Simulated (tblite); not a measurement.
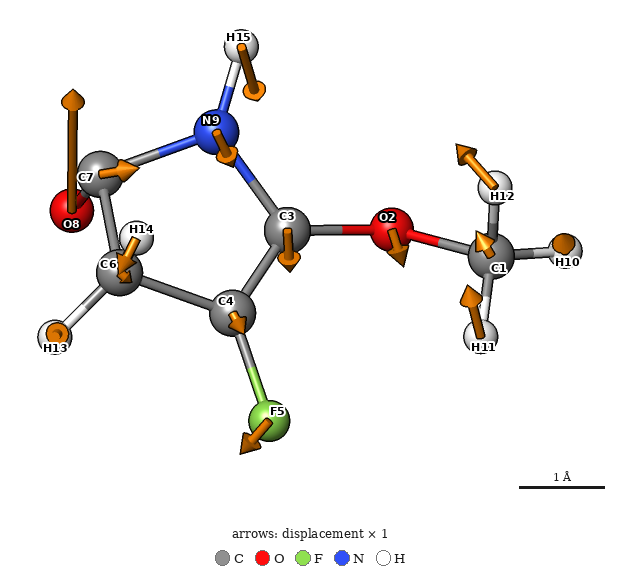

This is a relaxation of C$_{5}$H$_{6}$FNO$_{2}$ (charge −1, multiplicity 2). The starting structure is drawn; orange arrows show the displacements, at their true length. The two geometries are superimposed by the best rigid fit.

The picture is a ball-and-stick view, seen at a tilt.

Level of theory: tblite 0.8.0, GFN2-xTB geometry optimisation, gas phase. 

### Describe the change and its energy.

The largest move after the best rigid fit is that of O8, 2.16 Å. Largest moves by element: O 2.16 Å, H 1.16 Å, C 0.66 Å, N 0.63 Å, F 0.58 Å. Among the contacts that change: C7–O8 1.375 → 1.241 Å, C3–C4 1.318 → 1.443 Å, C7–N9 1.471 → 1.346 Å, C4–F5 1.366 → 1.427 Å. Bond angles that change, for instance: O8–C7–N9 105.7° → 125.3°, C6–C7–O8 111.2° → 127.9°, C3–C4–F5 127.2° → 116.8°. After 149 geometry steps the energy has fallen by 208.8 kJ/mol.

The GFN2-xTB geometry optimisation behind this (15 atoms in its input) took 0.73 s on one thread of Arm Neoverse V2, with a peak memory of 0.18 GiB. The host was shared, so the time is rough.
